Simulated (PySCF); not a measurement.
# CH₄F₃PSi: core binding energies at several levels of theory

Aim: compute the core binding energies of CH₄F₃PSi (`FC(F)(F)[SiH2]P`) at several levels, and see how far they spread and what each costs.

Computed with PySCF 2.14.0, with density-fitted response routines of our own, on a single molecule in the gas phase. Atoms count from 0, in the outputs and in this text.

### Step 1. The starting structure

10 atoms, charge 0, multiplicity 1; geometry from: GFN2-xTB. The atoms were then displaced at random by about 0.01 Å, so the start is not that level's minimum.

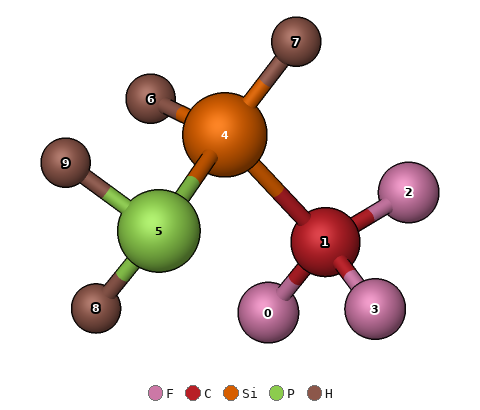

As it starts; fluorine pink, carbon red, silicon orange, phosphorus green, hydrogen brown, atoms numbered.

### Step 2. Relaxing the molecule at PBE0-D3(BJ)/def2-SVP

The job: settings as JSON, then the geometry in Å.

```
{"job": {"xc": "PBE0", "basis": "def2-SVP", "d3": "d3bj", "grid": 1, "shake": 0.01, "kind": "geom"}, "charge": 0, "multiplicity": 1}
F     -1.496510    -0.935320     1.236030
C     -1.385310    -0.324980     0.023030
F     -2.541750     0.354070    -0.201540
F     -1.323230    -1.320200    -0.880130
Si     0.205030     0.796450    -0.072540
P      1.799730    -0.640740    -0.612100
H      0.201190     1.489330     1.231710
H     -0.038450     1.743370    -1.159870
H      1.778100    -1.344240     0.608410
H      2.851630     0.161340    -0.194050
```

On the command line:

```
> OMP_NUM_THREADS=1 python probes_run.py task.json out
```

The driver reads the jobs from task.json and runs them one after another.

What it wrote:

```text
step   0  E = -969.85147582  max force = 0.016522
step   1  E = -969.85482152  max force = 0.004253
step   2  E = -969.85521020  max force = 0.002045
step   3  E = -969.85550143  max force = 0.002670
step   4  E = -969.85557793  max force = 0.001540
step   5  E = -969.85574934  max force = 0.001841
step   6  E = -969.85596021  max force = 0.003863
step   7  E = -969.85602637  max force = 0.003417
step   8  E = -969.85609429  max force = 0.001690
step   9  E = -969.85610847  max force = 0.000427
optimisation converged
```

Wall time 50 s (1 thread of Arm Neoverse V1, shared host); peak memory 0.46 GiB.

Relaxation path:

| step | energy from step 0 (eV) | largest force component (eV/Å) |
| --- | --- | --- |
| 0 | 0.0000 | 0.8496 |
| 1 | -0.0910 | 0.2187 |
| 2 | -0.1016 | 0.1052 |
| 3 | -0.1095 | 0.1373 |
| 4 | -0.1116 | 0.0792 |
| 5 | -0.1163 | 0.0947 |
| 6 | -0.1220 | 0.1986 |
| 7 | -0.1238 | 0.1757 |
| 8 | -0.1257 | 0.0869 |
| 9 | -0.1261 | 0.0220 |

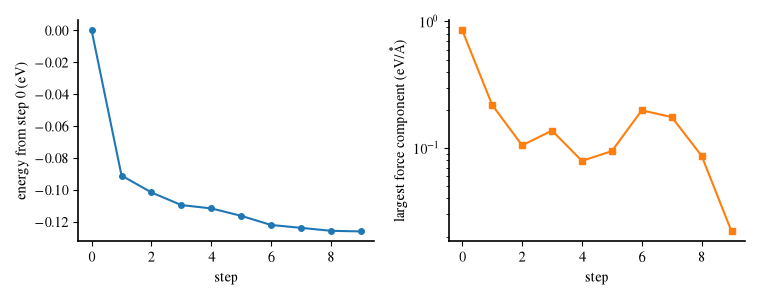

Energy and largest force along the relaxation.

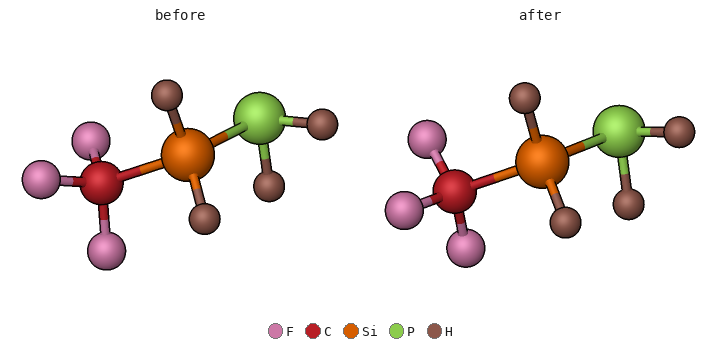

The geometry before (left) and after (right).

Close pairs (by a distance rule), those that changed most:

| bond | before (Å) | after (Å) | change (Å) |
| --- | --- | --- | --- |
| Si4–P5 | 2.214 | 2.258 | +0.044 |
| P5–H9 | 1.387 | 1.430 | +0.042 |
| Si4–H7 | 1.462 | 1.490 | +0.027 |
| P5–H8 | 1.409 | 1.429 | +0.020 |
| C1–F2 | 1.360 | 1.340 | -0.020 |
| F0–C1 | 1.362 | 1.344 | -0.019 |
| Si4–H6 | 1.477 | 1.491 | +0.014 |
| C1–Si4 | 1.948 | 1.937 | -0.012 |

The end geometry stands in the next job.

| at the end point | value |
| --- | --- |
| point group (found at 0.08 Å tolerance) | C1 |
| rotational constants (GHz, main isotopes) | 3.926, 1.314, 1.218 |
| dipole moment (D) | 2.36 |

### Step 3. X-ray photoelectron lines: SCAN, X2C

The job: settings as JSON, then the geometry in Å.

```
{"job": {"kind": "xps"}, "charge": 0, "multiplicity": 1}
F     -1.367645    -1.210376     1.010502
C     -1.438519    -0.317354     0.009041
F     -2.508750     0.454692     0.241811
F     -1.678586    -1.003859    -1.115160
Si     0.189507     0.723448    -0.118810
P      1.854322    -0.745532    -0.529069
H      0.309476     1.486586     1.156288
H      0.024795     1.655490    -1.269030
H      1.799264    -1.273248     0.797951
H      2.867946     0.209012    -0.204434
```

Method: delta-SCF UKS SCAN, pcX-2 on the ionised atom, pcseg-1 elsewhere, spin-free X2C.

What it wrote:

```text
ground state, core basis on atom 0 (F), 143 functions
  cycle   1  E = -972.24467708  |g| = 8.06e-01
  cycle   2  E = -972.02581655  |g| = 1.44e+00
  cycle   3  E = -972.34792091  |g| = 6.17e-02
  cycle   4  E = -972.34842632  |g| = 4.57e-02
  cycle   5  E = -972.34881662  |g| = 1.17e-02
  cycle   6  E = -972.34883577  |g| = 4.25e-03
  cycle   7  E = -972.34884229  |g| = 9.72e-04
  cycle   8  E = -972.34884165  |g| = 2.50e-04
  E(ground) = -972.39508779 Eh
hole in F 1s of atom 0
  cycle   1  E = -945.95418934  |g| = 2.58e+00
  cycle   2  E = -944.09868778  |g| = 2.58e+00
  cycle   3  E = -946.10021703  |g| = 1.10e+00
  cycle   4  E = -946.80992182  |g| = 3.27e-01
  cycle   5  E = -946.83251961  |g| = 1.89e-01
  cycle   6  E = -946.84314588  |g| = 7.27e-02
  cycle   7  E = -946.84499153  |g| = 1.27e-02
  cycle   8  E = -946.84504827  |g| = 7.69e-03
  cycle   9  E = -946.84506953  |g| = 1.85e-03
  cycle  10  E = -946.84507141  |g| = 5.29e-04
  cycle  11  E = -946.84507101  |g| = 1.46e-04
  E(ion) = -946.89871584 Eh   <S^2> = 0.7573   hole on atom = 1.000   binding energy = 693.792 eV
ground state, core basis on atom 1 (C), 143 functions
  cycle   1  E = -972.31588217  |g| = 1.05e-01
  cycle   2  E = -972.31341879  |g| = 1.52e-01
  cycle   3  E = -972.31698651  |g| = 1.92e-02
  cycle   4  E = -972.31704424  |g| = 7.33e-03
  cycle   5  E = -972.31705223  |g| = 1.30e-03
  cycle   6  E = -972.31705261  |g| = 3.46e-04
  E(ground) = -972.36044764 Eh
hole in C 1s of atom 1
  cycle   1  E = -960.83451349  |g| = 1.50e+00
  cycle   2  E = -952.89142250  |g| = 3.79e+00
  cycle   3  E = -961.11212228  |g| = 7.19e-01
  cycle   4  E = -961.27157598  |g| = 5.68e-01
  cycle   5  E = -961.37369123  |g| = 1.39e-01
  cycle   6  E = -961.37898683  |g| = 7.16e-02
  cycle   7  E = -961.38078192  |g| = 1.89e-02
  cycle   8  E = -961.38088752  |g| = 6.99e-03
  cycle   9  E = -961.38091857  |g| = 2.17e-03
  cycle  10  E = -961.38092274  |g| = 1.02e-03
  cycle  11  E = -961.38092395  |g| = 3.94e-04
  E(ion) = -961.42707929 Eh   <S^2> = 0.7712   hole on atom = 1.000   binding energy = 297.512 eV
ground state, core basis on atom 4 (Si), 154 functions
  cycle   1  E = -972.39765628  |g| = 2.86e-01
  cycle   2  E = -972.39772893  |g| = 3.35e-02
  cycle   3  E = -972.39769001  |g| = 2.95e-02
  cycle   4  E = -972.39781056  |g| = 8.79e-03
  cycle   5  E = -972.39782401  |g| = 1.54e-03
  cycle   6  E = -972.39782168  |g| = 2.09e-04
  E(ground) = -972.40026047 Eh
hole in Si 1s of atom 4
  cycle   1  E = -903.43757238  |g| = 4.35e+00
  cycle   2  E = -903.31057309  |g| = 2.23e+00
  cycle   3  E = -903.88522387  |g| = 9.68e-01
  cycle   4  E = -904.42854005  |g| = 3.79e-01
  cycle   5  E = -904.49742406  |g| = 1.39e-01
  cycle   6  E = -904.50334231  |g| = 5.37e-02
  cycle   7  E = -904.50459743  |g| = 1.42e-02
  cycle   8  E = -904.50470406  |g| = 6.26e-03
  cycle   9  E = -904.50471787  |g| = 2.09e-03
  cycle  10  E = -904.50471776  |g| = 6.37e-04
  cycle  11  E = -904.50471905  |g| = 1.87e-04
  E(ion) = -904.51719085 Eh   <S^2> = 0.7526   hole on atom = 1.000   binding energy = 1847.192 eV
hole in Si 2p of atom 4
  cycle   1  E = -968.09561296  |g| = 1.23e+00
  cycle   2  E = -967.76926427  |g| = 1.24e+00
  cycle   3  E = -968.33176379  |g| = 3.87e-01
  cycle   4  E = -968.41975498  |g| = 1.25e-01
  cycle   5  E = -968.42447521  |g| = 6.12e-02
  cycle   6  E = -968.42620408  |g| = 1.25e-02
  cycle   7  E = -968.42627665  |g| = 5.00e-03
  cycle   8  E = -968.42628661  |g| = 2.08e-03
  cycle   9  E = -968.42629128  |g| = 7.55e-04
  cycle  10  E = -968.42629024  |g| = 3.56e-04
  E(ion) = -968.44277279 Eh   <S^2> = 0.7530   hole on atom = 1.002   binding energy = 107.689 eV
  2p3/2 = 107.466 eV   2p1/2 = 108.089 eV
ground state, core basis on atom 5 (P), 154 functions
  cycle   1  E = -972.41718623  |g| = 3.40e-01
  cycle   2  E = -972.41700576  |g| = 4.28e-02
  cycle   3  E = -972.41657004  |g| = 5.75e-02
  cycle   4  E = -972.41766262  |g| = 5.28e-03
  cycle   5  E = -972.41766494  |g| = 3.60e-03
  cycle   6  E = -972.41766902  |g| = 2.37e-04
  E(ground) = -972.43162683 Eh
hole in P 1s of atom 5
  cycle   1  E = -892.24111271  |g| = 4.72e+00
  cycle   2  E = -892.10813830  |g| = 2.26e+00
  cycle   3  E = -892.59869591  |g| = 1.09e+00
  cycle   4  E = -893.33308759  |g| = 3.34e-01
  cycle   5  E = -893.37334930  |g| = 2.19e-01
  cycle   6  E = -893.38884441  |g| = 4.78e-02
  cycle   7  E = -893.38947294  |g| = 1.73e-02
  cycle   8  E = -893.38962580  |g| = 4.70e-03
  cycle   9  E = -893.38963631  |g| = 2.09e-03
  cycle  10  E = -893.38963661  |g| = 5.86e-04
  cycle  11  E = -893.38963704  |g| = 2.54e-04
  E(ion) = -893.40473844 Eh   <S^2> = 0.7520   hole on atom = 1.000   binding energy = 2150.431 eV
hole in P 2p of atom 5
  cycle   1  E = -966.97824233  |g| = 1.38e+00
  cycle   2  E = -966.82404668  |g| = 1.20e+00
  cycle   3  E = -967.31137177  |g| = 3.07e-01
  cycle   4  E = -967.35953741  |g| = 1.48e-01
  cycle   5  E = -967.36514358  |g| = 7.69e-02
  cycle   6  E = -967.36733087  |g| = 1.23e-02
  cycle   7  E = -967.36738289  |g| = 5.08e-03
  cycle   8  E = -967.36739763  |g| = 1.21e-03
  cycle   9  E = -967.36739819  |g| = 9.93e-04
  cycle  10  E = -967.36739964  |g| = 4.15e-04
  E(ion) = -967.39150817 Eh   <S^2> = 0.7534   hole on atom = 1.002   binding energy = 137.149 eV
  2p3/2 = 136.917 eV   2p1/2 = 137.808 eV
```

Wall time 32 s (1 thread of Arm Neoverse V1, shared host); peak memory 0.54 GiB.

Binding energies by hole, beside the orbital energy of the ground state; the difference holds orbital relaxation and, for a density functional, its self-interaction error:

| hole | stands for | environment | ΔSCF (eV; 2p as the shell's mean) | −ε (eV) | ⟨S²⟩ |
| --- | --- | --- | --- | --- | --- |
| F1s on F0 | F0, F2, F3 | fluorine of a CF3 group | 693.79 | 667.8 | 0.757 |
| C1s on C1 | C1 | CF3 carbon | 297.51 | 280.1 | 0.771 |
| Si1s on Si4 | Si4 | silicon bonded to C, P, 2 H | 1847.19 | 1794.3 | 0.753 |
| Si2p on Si4 | Si4 | silicon bonded to C, P, 2 H | 107.67 | 97.1 | 0.753 |
| P1s on P5 | P5 | phosphorus bonded to Si, 2 H | 2150.43 | 2093.2 | 0.752 |
| P2p on P5 | P5 | phosphorus bonded to Si, 2 H | 137.21 | 126.2 | 0.753 |

Each hole run stands for the others of its class of like atoms.

With the spin-orbit splitting: Si4 2p3/2 107.47, 2p1/2 108.09 eV; P5 2p3/2 136.92, 2p1/2 137.81 eV. The table gives each 2p level as the mean over the whole 2p shell (two parts 2p3/2, one part 2p1/2), which differs a little from the single hole in the log.

### Step 4. Core holes by ΔSCF: B3LYP, X2C

Same as in step 3 but for these lines:

```diff
@@ -1,2 +1,2 @@
-{"job": {"kind": "xps"}, "charge": 0, "multiplicity": 1}
+{"job": {"kind": "xps", "xc": "B3LYP"}, "charge": 0, "multiplicity": 1}
 F     -1.367645    -1.210376     1.010502
```

Method: delta-SCF UKS B3LYP, pcX-2 on the ionised atom, pcseg-1 elsewhere, spin-free X2C.

What it wrote:

```text
ground state, core basis on atom 0 (F), 143 functions
  cycle   1  E = -972.34533942  |g| = 8.31e-01
  cycle   2  E = -972.17315613  |g| = 1.35e+00
  cycle   3  E = -972.46175406  |g| = 3.55e-02
  cycle   4  E = -972.46190732  |g| = 2.63e-02
  cycle   5  E = -972.46203340  |g| = 7.95e-03
  cycle   6  E = -972.46204319  |g| = 1.79e-03
  cycle   7  E = -972.46204317  |g| = 2.86e-04
  E(ground) = -972.46178658 Eh
hole in F 1s of atom 0
  cycle   1  E = -946.08033780  |g| = 2.60e+00
  cycle   2  E = -945.80270296  |g| = 2.26e+00
  cycle   3  E = -946.86849429  |g| = 5.29e-01
  cycle   4  E = -946.92588987  |g| = 3.84e-01
  cycle   5  E = -946.97644190  |g| = 5.07e-02
  cycle   6  E = -946.97725570  |g| = 1.81e-02
  cycle   7  E = -946.97741625  |g| = 2.36e-03
  cycle   8  E = -946.97741979  |g| = 1.34e-03
  cycle   9  E = -946.97742180  |g| = 5.79e-04
  cycle  10  E = -946.97742298  |g| = 2.13e-04
  E(ion) = -946.97720687 Eh   <S^2> = 0.7550   hole on atom = 1.000   binding energy = 693.471 eV
ground state, core basis on atom 1 (C), 143 functions
  cycle   1  E = -972.42268620  |g| = 8.43e-02
  cycle   2  E = -972.42146539  |g| = 1.15e-01
  cycle   3  E = -972.42355872  |g| = 9.11e-03
  cycle   4  E = -972.42357239  |g| = 3.27e-03
  cycle   5  E = -972.42357483  |g| = 5.24e-04
  cycle   6  E = -972.42357457  |g| = 1.10e-04
  E(ground) = -972.42288320 Eh
hole in C 1s of atom 1
  cycle   1  E = -960.94677447  |g| = 1.51e+00
  cycle   2  E = -955.03308084  |g| = 3.42e+00
  cycle   3  E = -961.29031632  |g| = 5.87e-01
  cycle   4  E = -961.44073373  |g| = 3.72e-01
  cycle   5  E = -961.48476106  |g| = 1.17e-01
  cycle   6  E = -961.48889094  |g| = 2.75e-02
  cycle   7  E = -961.48918571  |g| = 1.07e-02
  cycle   8  E = -961.48922412  |g| = 4.57e-03
  cycle   9  E = -961.48923360  |g| = 1.13e-03
  cycle  10  E = -961.48923502  |g| = 4.72e-04
  E(ion) = -961.48847664 Eh   <S^2> = 0.7615   hole on atom = 1.000   binding energy = 297.540 eV
ground state, core basis on atom 4 (Si), 154 functions
  cycle   1  E = -972.47735986  |g| = 1.64e-01
  cycle   2  E = -972.47742902  |g| = 3.71e-02
  cycle   3  E = -972.47748379  |g| = 2.39e-02
  cycle   4  E = -972.47759220  |g| = 4.11e-03
  cycle   5  E = -972.47759651  |g| = 9.25e-04
  cycle   6  E = -972.47759627  |g| = 9.11e-05
  E(ground) = -972.47729474 Eh
hole in Si 1s of atom 4
  cycle   1  E = -903.55720906  |g| = 4.39e+00
  cycle   2  E = -903.70716925  |g| = 2.10e+00
  cycle   3  E = -904.28934797  |g| = 7.66e-01
  cycle   4  E = -904.59401408  |g| = 3.02e-01
  cycle   5  E = -904.64151821  |g| = 9.18e-02
  cycle   6  E = -904.64417393  |g| = 2.74e-02
  cycle   7  E = -904.64450666  |g| = 5.42e-03
  cycle   8  E = -904.64452311  |g| = 1.32e-03
  cycle   9  E = -904.64452432  |g| = 4.70e-04
  E(ion) = -904.64421921 Eh   <S^2> = 0.7520   hole on atom = 1.000   binding energy = 1845.832 eV
hole in Si 2p of atom 4
  cycle   1  E = -968.18503679  |g| = 1.23e+00
  cycle   2  E = -968.05937445  |g| = 1.10e+00
  cycle   3  E = -968.47871929  |g| = 2.63e-01
  cycle   4  E = -968.51778581  |g| = 9.13e-02
  cycle   5  E = -968.52043725  |g| = 4.03e-02
  cycle   6  E = -968.52116144  |g| = 5.14e-03
  cycle   7  E = -968.52117634  |g| = 1.33e-03
  cycle   8  E = -968.52117745  |g| = 5.97e-04
  cycle   9  E = -968.52117838  |g| = 2.92e-04
  E(ion) = -968.52090341 Eh   <S^2> = 0.7532   hole on atom = 1.002   binding energy = 107.659 eV
  2p3/2 = 107.435 eV   2p1/2 = 108.053 eV
ground state, core basis on atom 5 (P), 154 functions
  cycle   1  E = -972.50625340  |g| = 1.92e-01
  cycle   2  E = -972.50637746  |g| = 3.21e-02
  cycle   3  E = -972.50642226  |g| = 1.69e-02
  cycle   4  E = -972.50646666  |g| = 4.09e-03
  cycle   5  E = -972.50647338  |g| = 9.15e-04
  cycle   6  E = -972.50647258  |g| = 1.24e-04
  E(ground) = -972.50600013 Eh
hole in P 1s of atom 5
  cycle   1  E = -892.40177945  |g| = 4.76e+00
  cycle   2  E = -892.77002570  |g| = 2.07e+00
  cycle   3  E = -893.31132874  |g| = 6.62e-01
  cycle   4  E = -893.51102702  |g| = 2.42e-01
  cycle   5  E = -893.54097590  |g| = 8.57e-02
  cycle   6  E = -893.54327748  |g| = 1.66e-02
  cycle   7  E = -893.54337431  |g| = 3.77e-03
  cycle   8  E = -893.54338168  |g| = 5.78e-04
  cycle   9  E = -893.54338209  |g| = 4.33e-04
  E(ion) = -893.54292925 Eh   <S^2> = 0.7518   hole on atom = 1.000   binding energy = 2148.695 eV
hole in P 2p of atom 5
  cycle   1  E = -967.09365363  |g| = 1.37e+00
  cycle   2  E = -967.09753543  |g| = 1.08e+00
  cycle   3  E = -967.45646002  |g| = 1.68e-01
  cycle   4  E = -967.47053475  |g| = 8.70e-02
  cycle   5  E = -967.47318236  |g| = 3.52e-02
  cycle   6  E = -967.47364249  |g| = 3.66e-03
  cycle   7  E = -967.47364988  |g| = 6.82e-04
  cycle   8  E = -967.47364908  |g| = 4.00e-04
  E(ion) = -967.47317446 Eh   <S^2> = 0.7524   hole on atom = 1.002   binding energy = 136.950 eV
  2p3/2 = 136.715 eV   2p1/2 = 137.600 eV
```

It took 43 s on 1 thread of Arm Neoverse V1, shared host; peak memory 0.63 GiB.

Binding energies by hole, beside the orbital energy of the ground state; the difference holds orbital relaxation and, for a density functional, its self-interaction error:

| hole | stands for | environment | ΔSCF (eV; 2p as the shell's mean) | −ε (eV) | ⟨S²⟩ |
| --- | --- | --- | --- | --- | --- |
| F1s on F0 | F0, F2, F3 | fluorine of a CF3 group | 693.47 | 673.2 | 0.755 |
| C1s on C1 | C1 | CF3 carbon | 297.54 | 283.4 | 0.761 |
| Si1s on Si4 | Si4 | silicon bonded to C, P, 2 H | 1845.83 | 1803.8 | 0.752 |
| Si2p on Si4 | Si4 | silicon bonded to C, P, 2 H | 107.64 | 99.7 | 0.753 |
| P1s on P5 | P5 | phosphorus bonded to Si, 2 H | 2148.69 | 2102.6 | 0.752 |
| P2p on P5 | P5 | phosphorus bonded to Si, 2 H | 137.01 | 128.4 | 0.752 |

Each hole run stands for the others of its class of like atoms.

With the spin-orbit splitting: Si4 2p3/2 107.43, 2p1/2 108.05 eV; P5 2p3/2 136.72, 2p1/2 137.60 eV. The table gives each 2p level as the mean over the whole 2p shell (two parts 2p3/2, one part 2p1/2), which differs a little from the single hole in the log.

(Continued in part 2 of 4.)
